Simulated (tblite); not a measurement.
**C3H9AlO2S: geometry relaxation (part 1 of 2)**

C3H9AlO2S, computed with GFN2-xTB geometry optimisation, gas phase (tblite 0.8.0).

It belongs to a series of runs on one base structure; here: H on C replaced by COOH.

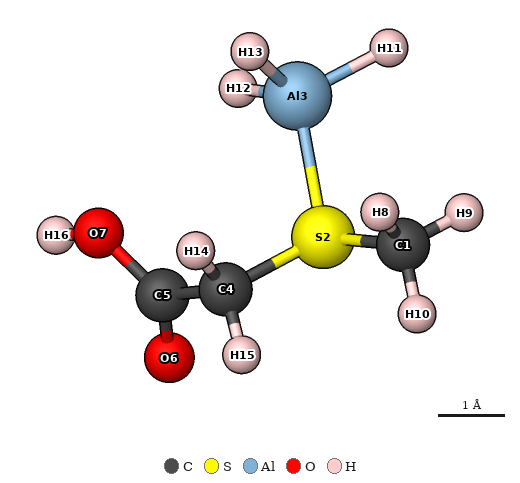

*The structure as given in the input (ball-and-stick view, seen at a tilt; atoms are numbered from 1 in the order of the input). Sticks mark near contacts.*

Input file:
```
{"job": {"kind": "relax", "xc": "GFN2-xTB", "basis": "xTB"}, "charge": 0, "multiplicity": 1}
C     -1.849900     1.340200    -0.625300
S     -0.706100     0.002800    -0.521800
Al    -0.983300    -1.067700     1.435400
C      0.960000     0.632600    -0.655200
C      1.921800    -0.508700    -0.784500
O      2.118500    -1.024000    -1.926300
O      2.568700    -1.014300     0.326500
H     -1.670000     2.065300     0.206300
H     -2.888000     0.945900    -0.549600
H     -1.734900     1.859500    -1.592800
H     -2.543300    -1.408400     1.620900
H     -0.139000    -2.414500     1.432100
H     -0.505400    -0.120200     2.633100
H      1.209500     1.216400     0.257500
H      1.026300     1.299700    -1.530600
H      3.207400    -1.795600     0.262800
```

The first line tells a small driver script what to run in tblite; the rest is the geometry in Å.

Launch command:
```bash
OMP_NUM_THREADS=1 python <driver script> task.json out
```

Output:
```
step      E/eV     max force
  0    -637.55001    5.282
  1    -638.01695    5.504
  2    -638.35143    1.765
  3    -638.50383    1.143
  4    -638.64117    0.528
  5    -638.67399    0.457
  6    -638.70041    0.348
  7    -638.71862    0.318
  8    -638.73365    0.281
  9    -638.74319    0.217
 10    -638.75033    0.188
 11    -638.75746    0.232
 12    -638.76664    0.312
 13    -638.77881    0.380
 14    -638.79240    0.310
 15    -638.80301    0.235
 16    -638.80954    0.199
 17    -638.81517    0.234
 18    -638.82172    0.191
 19    -638.82773    0.206
 20    -638.83244    0.187
 21    -638.83713    0.204
 22    -638.84344    0.245
 23    -638.85149    0.246
 24    -638.86058    0.266
 25    -638.86914    0.224
 26    -638.87584    0.231
 27    -638.88133    0.247
 28    -638.88663    0.236
 29    -638.89161    0.174
 30    -638.89579    0.132
 31    -638.89924    0.139
 32    -638.90244    0.151
 33    -638.90576    0.166
 34    -638.90936    0.188
 35    -638.91284    0.200
 36    -638.91572    0.143
 37    -638.91811    0.165
 38    -638.92062    0.177
 39    -638.92343    0.213
 40    -638.92600    0.191
 41    -638.92797    0.103
 42    -638.92983    0.117
 43    -638.93178    0.104
 44    -638.93438    0.170
 45    -638.93824    0.203
 46    -638.94409    0.223
 47    -638.95120    0.260
 48    -638.95769    0.254
 49    -638.96381    0.259
 50    -638.96922    0.313
 51    -638.97478    0.335
 52    -638.98272    0.257
 53    -638.99684    0.201
 54    -639.00006    0.204
 55    -639.00485    0.248
 56    -639.01324    0.287
 57    -639.02411    0.384
 58    -639.03620    0.331
 59    -639.04731    0.255
 60    -639.06038    0.216
 61    -639.06733    0.255
 62    -639.07754    0.191
 63    -639.08294    0.171
 64    -639.08886    0.169
 65    -639.09362    0.231
 66    -639.09868    0.247
 67    -639.10341    0.195
 68    -639.10829    0.308
 69    -639.11307    0.196
 70    -639.11769    0.203
 71    -639.12263    0.168
 72    -639.12622    0.181
 73    -639.13187    0.180
 74    -639.13692    0.189
 75    -639.14111    0.174
 76    -639.14325    0.225
 77    -639.14479    0.239
 78    -639.14597    0.089
 79    -639.14703    0.075
 80    -639.14760    0.099
 81    -639.14844    0.100
 82    -639.14921    0.083
 83    -639.14988    0.081
 84    -639.15057    0.051
 85    -639.15131    0.071
 86    -639.15207    0.097
 87    -639.15286    0.123
 88    -639.15370    0.136
 89    -639.15465    0.135
 90    -639.15557    0.105
 91    -639.15639    0.083
 92    -639.15721    0.076
 93    -639.15799    0.085
 94    -639.15863    0.175
 95    -639.15923    0.049
 96    -639.15962    0.039
 97    -639.15987    0.033
 98    -639.16013    0.032
 99    -639.16042    0.027
100    -639.16059    0.028
101    -639.16069    0.027
102    -639.16078    0.025
103    -639.16088    0.024
104    -639.16098    0.023
105    -639.16106    0.018
106    -639.16111    0.015
107    -639.16114    0.015
108    -639.16117    0.012
109    -639.16119    0.013
110    -639.16122    0.013
111    -639.16126    0.013
112    -639.16129    0.014
113    -639.16133    0.019
114    -639.16138    0.022
115    -639.16146    0.035
116    -639.16155    0.038
117    -639.16164    0.043
118    -639.16172    0.024
119    -639.16179    0.022
120    -639.16185    0.016
121    -639.16188    0.011
122    -639.16189    0.010
```

Trajectory as extended XYZ (Å, eV, eV/Å), 30 of the 123 frames kept, from step=0 to step=122:
```
16
Properties=species:S:1:pos:R:3:forces:R:3 step=0 energy=-637.55001
C    -1.8499    1.3402   -0.6253   -0.6980   1.8830   0.2750
S    -0.7061    0.0028   -0.5218   -0.3550  -1.7090  -1.3180
Al   -0.9833   -1.0677    1.4354   -0.4820  -1.5710   3.1560
C     0.9600    0.6326   -0.6552    1.1310   1.4620   1.1920
C     1.9218   -0.5087   -0.7845    2.0540  -3.6560  -3.2110
O     2.1185   -1.0240   -1.9263   -0.5280   1.7220   3.9100
O     2.5687   -1.0143    0.3265   -0.6980   0.7670  -0.9670
H    -1.6700    2.0653    0.2063   -0.2870  -0.4560  -0.5930
H    -2.8880    0.9459   -0.5496    0.8350   0.0820   0.0250
H    -1.7349    1.8595   -1.5928   -0.0810  -0.2320   0.3980
H    -2.5433   -1.4084    1.6209    0.2340   0.4100  -0.7340
H    -0.1390   -2.4145    1.4321    0.0950   0.3530  -0.6470
H    -0.5054   -0.1202    2.6331    0.1140   0.3490  -0.6870
H     1.2095    1.2164    0.2575   -0.1000  -0.2230  -0.3000
H     1.0263    1.2997   -1.5306    0.0500  -0.4300   0.1450
H     3.2074   -1.7956    0.2628   -1.2840   1.2490  -0.6410
16
Properties=species:S:1:pos:R:3:forces:R:3 step=4 energy=-638.64117
C    -1.8557    1.3815   -0.6229    0.4230  -0.3160   0.0160
S    -0.7186   -0.0768   -0.5973    0.0910   0.0900   0.2710
Al   -1.0162   -1.1737    1.6494    0.0390  -0.1400   0.0800
C     1.0128    0.6343   -0.6179   -0.4720   0.1110  -0.0250
C     1.9507   -0.5537   -0.8137   -0.0350   0.0790  -0.4430
O     2.1360   -1.0357   -1.9008    0.0750   0.0120   0.5130
O     2.5277   -0.9586    0.3112   -0.1650   0.2260   0.0320
H    -1.6796    2.0643    0.2017    0.1100  -0.0780   0.0020
H    -2.8480    0.9511   -0.5443   -0.0130  -0.0420   0.0360
H    -1.7392    1.8635   -1.5851    0.0210   0.1200  -0.0190
H    -2.5408   -1.3770    1.5612   -0.2800   0.0860  -0.1990
H    -0.1209   -2.4000    1.3781    0.1980  -0.1430  -0.1750
H    -0.4892   -0.0776    2.5877    0.1680   0.3930   0.0050
H     1.2127    1.2226    0.2842   -0.0620  -0.3450  -0.0810
H     1.0378    1.2670   -1.5128    0.0980  -0.1360   0.1770
H     3.1229   -1.7221    0.2099   -0.1980   0.0830  -0.1880
16
Properties=species:S:1:pos:R:3:forces:R:3 step=8 energy=-638.73365
C    -1.8211    1.3579   -0.6233   -0.1000   0.0840   0.0310
S    -0.7139   -0.0902   -0.5683   -0.1560  -0.2120   0.0990
Al   -1.0160   -1.2026    1.6939    0.0340   0.1660  -0.1590
C     0.9719    0.6287   -0.6204    0.1890  -0.0550  -0.0740
C     1.9333   -0.5327   -0.8218   -0.0790  -0.0650   0.1480
O     2.1561   -1.0514   -1.8770   -0.0180   0.0390  -0.1370
O     2.5005   -0.9188    0.3148   -0.0290   0.0410   0.0960
H    -1.6577    2.0459    0.1998    0.1680  -0.0680   0.0630
H    -2.8257    0.9475   -0.5391    0.0700  -0.0530   0.0070
H    -1.7312    1.8725   -1.5770    0.1390  -0.0920   0.0330
H    -2.5729   -1.3577    1.5220    0.0860   0.0470  -0.0440
H    -0.0908   -2.4163    1.3454    0.0050   0.0170   0.0040
H    -0.4646   -0.0196    2.5733    0.0080  -0.0030  -0.1220
H     1.2027    1.1775    0.2896   -0.0770  -0.0730   0.1010
H     1.0462    1.2606   -1.5004   -0.1540   0.1520  -0.0710
H     3.0755   -1.6922    0.1770   -0.0840   0.0750   0.0260
16
Properties=species:S:1:pos:R:3:forces:R:3 step=13 energy=-638.77881
C    -1.8055    1.3439   -0.6039    0.1140  -0.1100   0.0270
S    -0.7337   -0.1349   -0.5482    0.1960   0.1310  -0.2360
Al   -0.9998   -1.1723    1.6634    0.0470  -0.0930  -0.0320
C     0.9591    0.6193   -0.6296   -0.3590   0.0610   0.1080
C     1.9152   -0.5318   -0.8212    0.0080   0.1510  -0.0470
O     2.1568   -1.0468   -1.8757    0.0290  -0.0460   0.0630
O     2.4660   -0.8931    0.3332   -0.0560  -0.0710  -0.1850
H    -1.5914    2.0161    0.2255   -0.0470  -0.1190  -0.0720
H    -2.8113    0.9348   -0.5297    0.0420   0.1590   0.0500
H    -1.6742    1.8423   -1.5638    0.0110  -0.0700   0.1400
H    -2.5529   -1.3278    1.4838    0.0280   0.0410  -0.0250
H    -0.0804   -2.4067    1.3318   -0.0300   0.0770   0.0260
H    -0.4468    0.0137    2.5188    0.0470   0.0840  -0.0470
H     1.1680    1.1281    0.3132   -0.0520   0.0100  -0.0950
H     0.9886    1.2879   -1.4939   -0.0670  -0.1000   0.1580
H     3.0347   -1.6636    0.1848    0.0890  -0.1060   0.1650
16
Properties=species:S:1:pos:R:3:forces:R:3 step=17 energy=-638.81517
C    -1.7724    1.3100   -0.5805   -0.0020  -0.0300  -0.0470
S    -0.7325   -0.1749   -0.5872   -0.1240  -0.1800  -0.0840
Al   -0.9777   -1.1557    1.6359    0.0000   0.0670  -0.0180
C     0.9109    0.6113   -0.6214    0.1480  -0.0580  -0.0420
C     1.8987   -0.5151   -0.8317    0.0040  -0.1040   0.0440
O     2.1584   -1.0425   -1.8743   -0.0220   0.1200  -0.0780
O     2.4253   -0.8827    0.3303    0.0500  -0.0250   0.1070
H    -1.5350    1.9695    0.2481    0.0130  -0.0760   0.0630
H    -2.7942    0.9526   -0.5084   -0.0350   0.0550   0.0480
H    -1.6164    1.8043   -1.5322   -0.0700   0.1370  -0.0360
H    -2.5226   -1.2896    1.4417   -0.0770   0.0050   0.0170
H    -0.0753   -2.3826    1.3245    0.0890  -0.0980   0.0270
H    -0.4208    0.0586    2.4495    0.0580   0.0810  -0.0320
H     1.1217    1.0967    0.3297   -0.0850   0.0700   0.0330
H     0.9155    1.3009   -1.4611    0.0630   0.0540  -0.0300
H     3.0087   -1.6519    0.2257   -0.0090  -0.0170   0.0290
16
Properties=species:S:1:pos:R:3:forces:R:3 step=21 energy=-638.83713
C    -1.7549    1.2836   -0.5777   -0.0980   0.0880   0.0170
S    -0.7471   -0.2245   -0.6400    0.0480   0.1930  -0.0470
Al   -0.9615   -1.1342    1.6103    0.0060  -0.0230   0.0010
C     0.8942    0.5967   -0.6206   -0.0900   0.0150   0.0210
C     1.8931   -0.5185   -0.8265    0.0400   0.0990   0.0170
O     2.1582   -1.0133   -1.8838    0.0880  -0.0370   0.0800
O     2.4105   -0.8882    0.3415   -0.0380  -0.0190  -0.0360
H    -1.4967    1.9112    0.2719    0.1100  -0.1010   0.0230
H    -2.7917    0.9811   -0.4841   -0.0510  -0.0830  -0.0430
H    -1.6032    1.8147   -1.5133   -0.0550   0.0430   0.0390
H    -2.5229   -1.2649    1.4238    0.0640   0.0120   0.0570
H    -0.0526   -2.3883    1.3316   -0.0310   0.0600   0.0630
H    -0.3889    0.1082    2.3974    0.0020  -0.0190  -0.1120
H     1.0668    1.0901    0.3384   -0.1000  -0.0950  -0.0100
H     0.8919    1.3123   -1.4430    0.1100  -0.1080  -0.0170
H     2.9971   -1.6570    0.2627   -0.0040  -0.0230  -0.0520
16
Properties=species:S:1:pos:R:3:forces:R:3 step=25 energy=-638.86914
C    -1.7651    1.2778   -0.5714    0.0790  -0.0790   0.0420
S    -0.7665   -0.2354   -0.7237   -0.0770  -0.0430  -0.0620
Al   -0.9415   -1.1121    1.5801    0.0400  -0.0150  -0.1130
C     0.8653    0.5790   -0.6209    0.0140   0.0050  -0.0450
C     1.8982   -0.5066   -0.8118   -0.1290  -0.1100   0.0330
O     2.1912   -0.9801   -1.8721    0.1450  -0.0010   0.0690
O     2.3857   -0.9015    0.3590   -0.0180  -0.0050   0.0310
H    -1.4181    1.8093    0.3148   -0.1990   0.0570  -0.0860
H    -2.8095    0.9858   -0.4678    0.1690   0.0280   0.0080
H    -1.6174    1.8585   -1.4817   -0.0810   0.0080   0.1840
H    -2.5059   -1.2326    1.4270    0.0700   0.0000   0.0590
H    -0.0308   -2.3807    1.3644   -0.0780   0.1010   0.0350
H    -0.3473    0.1643    2.2928   -0.0060  -0.0040  -0.0770
H     0.9638    1.0554    0.3541    0.0480  -0.0350   0.0420
H     0.9132    1.2958   -1.4364    0.0380   0.0660  -0.0540
H     2.9772   -1.6679    0.2821   -0.0140   0.0270  -0.0650
16
Properties=species:S:1:pos:R:3:forces:R:3 step=29 energy=-638.89161
C    -1.7578    1.2585   -0.5583   -0.0430   0.0480   0.0150
S    -0.7855   -0.2477   -0.7952    0.1030  -0.0090  -0.0230
Al   -0.9208   -1.0912    1.5342   -0.0170   0.0910   0.0130
C     0.8450    0.5659   -0.6305    0.0160  -0.0550  -0.0330
C     1.8857   -0.5149   -0.7957    0.1170   0.0460  -0.0220
O     2.2414   -0.9605   -1.8496    0.0160  -0.0350   0.0130
O     2.3573   -0.9152    0.3796   -0.1110  -0.0610   0.0310
H    -1.4043    1.7569    0.3380   -0.0840   0.0770   0.1310
H    -2.7995    0.9866   -0.4521   -0.1070  -0.1080   0.0550
H    -1.6385    1.8932   -1.4288    0.0420   0.0530  -0.0540
H    -2.4779   -1.2108    1.4422   -0.0350  -0.0040   0.0000
H    -0.0312   -2.3569    1.3930    0.0420  -0.0680  -0.0520
H    -0.3211    0.2003    2.2017    0.0180   0.0600  -0.0450
H     0.9045    1.0189    0.3644    0.0590  -0.0510  -0.1200
H     0.9328    1.2952   -1.4371   -0.0180  -0.0140   0.0750
H     2.9622   -1.6691    0.2829    0.0010   0.0290   0.0190
16
Properties=species:S:1:pos:R:3:forces:R:3 step=34 energy=-638.90936
C    -1.7716    1.2630   -0.5411    0.0100  -0.0700   0.0070
S    -0.7833   -0.2372   -0.8313   -0.1140   0.0370   0.0760
Al   -0.9107   -1.0675    1.5093    0.0170  -0.0500   0.0230
C     0.8483    0.5496   -0.6500    0.0740   0.0480  -0.0120
C     1.8997   -0.5197   -0.7927   -0.0610  -0.1460  -0.1020
O     2.2943   -0.9648   -1.8333    0.0590   0.0640  -0.0150
O     2.3134   -0.9435    0.3950    0.0320  -0.0030   0.0010
H    -1.4427    1.7514    0.3751   -0.0190  -0.0530   0.0140
H    -2.8069    0.9516   -0.4358    0.0120   0.0090  -0.0530
H    -1.6508    1.9213   -1.3979   -0.0580  -0.0210   0.0580
H    -2.4726   -1.2016    1.4564    0.0220   0.0330  -0.0290
H    -0.0282   -2.3542    1.3915   -0.0230   0.0460  -0.0500
H    -0.3023    0.2411    2.1398    0.0090   0.0420  -0.0220
H     0.9016    0.9871    0.3454    0.0430   0.0600   0.1010
H     0.9484    1.2965   -1.4319    0.0170   0.0510  -0.1070
H     2.9559   -1.6641    0.2902   -0.0220  -0.0460   0.1090
16
Properties=species:S:1:pos:R:3:forces:R:3 step=38 energy=-638.92062
C    -1.7856    1.2586   -0.5239   -0.0250  -0.0020   0.0200
S    -0.7919   -0.2208   -0.8402    0.1410  -0.0990   0.0400
Al   -0.8999   -1.0567    1.4973   -0.0020   0.0810   0.0170
C     0.8594    0.5486   -0.6635   -0.0510  -0.0260   0.0000
C     1.9026   -0.5400   -0.8027    0.0320   0.1300   0.0660
O     2.3424   -0.9581   -1.8347   -0.0210   0.0170  -0.0350
O     2.2855   -0.9691    0.3963   -0.0470   0.0180  -0.0080
H    -1.4744    1.7302    0.4062    0.0050  -0.0310   0.0400
H    -2.8155    0.9288   -0.4361   -0.0470   0.0130  -0.0360
H    -1.6710    1.9352   -1.3647   -0.0380   0.0370   0.0170
H    -2.4652   -1.1870    1.4586    0.0490   0.0310  -0.0170
H    -0.0291   -2.3452    1.3770    0.0000   0.0140  -0.0320
H    -0.2867    0.2797    2.0930   -0.0220  -0.0640  -0.0020
H     0.9119    0.9786    0.3416    0.0590   0.0010  -0.0960
H     0.9612    1.3019   -1.4453    0.0380  -0.0840   0.0130
H     2.9486   -1.6757    0.3296   -0.0710  -0.0360   0.0130
16
Properties=species:S:1:pos:R:3:forces:R:3 step=42 energy=-638.92983
C    -1.7985    1.2485   -0.5074    0.0160  -0.0360  -0.0110
S    -0.7808   -0.2241   -0.8353   -0.0830   0.0600  -0.0570
Al   -0.8901   -1.0371    1.4937    0.0220  -0.0350  -0.0460
C     0.8656    0.5444   -0.6760    0.0540   0.0210  -0.0090
C     1.9125   -0.5385   -0.8067    0.0140  -0.0200   0.0050
O     2.3762   -0.9422   -1.8344    0.0060   0.0240   0.0460
O     2.2549   -0.9836    0.3983   -0.0070   0.0090   0.0390
H    -1.5000    1.7023    0.4378   -0.0270  -0.0540  -0.0120
H    -2.8297    0.9123   -0.4459    0.0250  -0.0360   0.0180
H    -1.6954    1.9513   -1.3300    0.0660  -0.0390   0.0320
H    -2.4494   -1.1653    1.4546   -0.0170   0.0320   0.0070
H    -0.0303   -2.3321    1.3555    0.0040   0.0120   0.0070
H    -0.2772    0.2994    2.0584    0.0300   0.0110   0.0880
H     0.9355    0.9765    0.3234    0.0040   0.0790   0.0060
H     0.9804    1.2891   -1.4602   -0.0250  -0.0040  -0.0610
H     2.9187   -1.6919    0.3627   -0.0800  -0.0240  -0.0500
16
Properties=species:S:1:pos:R:3:forces:R:3 step=46 energy=-638.94409
C    -1.8130    1.2137   -0.4799   -0.0050   0.0420   0.0210
S    -0.7818   -0.2185   -0.8711    0.1990  -0.0950  -0.0360
Al   -0.8582   -1.0042    1.4552   -0.0410   0.0780   0.1150
C     0.8766    0.5474   -0.7006   -0.0880   0.1160  -0.0480
C     1.9282   -0.5280   -0.7960   -0.1320  -0.0920  -0.1010
O     2.4410   -0.9029   -1.8120    0.0800  -0.0410   0.1540
O     2.1910   -1.0045    0.4162   -0.0130  -0.0160  -0.0280
H    -1.5369    1.6069    0.4951    0.0130   0.0270   0.1220
H    -2.8422    0.8724   -0.4507   -0.0330  -0.0810  -0.0270
H    -1.6999    1.9661   -1.2499    0.0570   0.0680  -0.0810
H    -2.4243   -1.1041    1.4481    0.0230   0.0220  -0.0090
H    -0.0242   -2.3051    1.3293    0.0370  -0.0830  -0.0020
H    -0.2390    0.3414    2.0254    0.0180  -0.0850   0.0390
H     0.9538    1.0040    0.2876   -0.1150   0.0900  -0.0210
H     0.9967    1.2622   -1.5084   -0.0130   0.1040  -0.0750
H     2.8248   -1.7379    0.4003    0.0130  -0.0530  -0.0240
16
Properties=species:S:1:pos:R:3:forces:R:3 step=50 energy=-638.96922
C    -1.8213    1.1793   -0.4523    0.0790  -0.0690  -0.0010
S    -0.7443   -0.2183   -0.8847   -0.1040   0.0430   0.1140
Al   -0.8330   -0.9744    1.4590    0.0820  -0.1090   0.0130
C     0.8893    0.5873   -0.7414    0.0930  -0.0470  -0.0550
C     1.9233   -0.5141   -0.7858    0.0350   0.1730   0.1600
O     2.5109   -0.8844   -1.7576    0.0590  -0.0930  -0.2930
O     2.1177   -1.0142    0.4281   -0.1710  -0.1180   0.1040
H    -1.5902    1.5188    0.5602    0.0020  -0.0020  -0.0300
H    -2.8434    0.8047   -0.4768    0.1020   0.0580  -0.0950
H    -1.6740    1.9698   -1.1827   -0.0670  -0.0050   0.0530
H    -2.4012   -1.0299    1.4321    0.0220  -0.0020   0.0170
H    -0.0150   -2.2963    1.2882   -0.0830  -0.0130   0.0660
H    -0.1994    0.3393    2.0664    0.0580  -0.0320  -0.0180
H     0.9751    1.0886    0.2272   -0.1540   0.0490  -0.1320
H     1.0066    1.2507   -1.5948    0.0290   0.1040   0.0380
H     2.6915   -1.7980    0.4036    0.0170   0.0630   0.0580
16
Properties=species:S:1:pos:R:3:forces:R:3 step=55 energy=-639.00485
C    -1.8097    1.1288   -0.4132   -0.0620   0.0470  -0.0230
S    -0.7229   -0.2182   -0.9206    0.0880   0.0030  -0.0220
Al   -0.7720   -0.9551    1.4482    0.0150   0.0340  -0.0050
C     0.9076    0.6182   -0.8094   -0.0790  -0.0040   0.0160
C     1.9391   -0.4863   -0.7633   -0.1010   0.0000  -0.1660
O     2.6089   -0.8487   -1.6899   -0.0070   0.1000   0.1130
O     1.9645   -1.0592    0.4368   -0.0680   0.1030  -0.0580
H    -1.6313    1.3738    0.6377    0.0030   0.0300  -0.0160
H    -2.8195    0.7469   -0.5264   -0.0500   0.0220  -0.0120
H    -1.6711    1.9912   -1.0557    0.0750   0.0270  -0.0240
H    -2.3441   -0.9322    1.4285    0.0430  -0.0600   0.0440
H    -0.0277   -2.2971    1.2862   -0.0510  -0.2280   0.0840
H    -0.1089    0.3492    2.0446    0.0850  -0.0350  -0.0430
H     0.9065    1.1828    0.1231    0.0950  -0.0030   0.0260
H     1.0391    1.2612   -1.6787    0.0250  -0.0820   0.0010
H     2.5339   -1.8463    0.4404   -0.0110   0.0450   0.0840
```

Time and hardware: the GFN2-xTB geometry optimisation behind this (16 atoms in its input) took 1.5 s (wall time) on one thread of Arm Neoverse N1, with a peak memory of 0.18 GiB. The host was shared, so the time is rough.
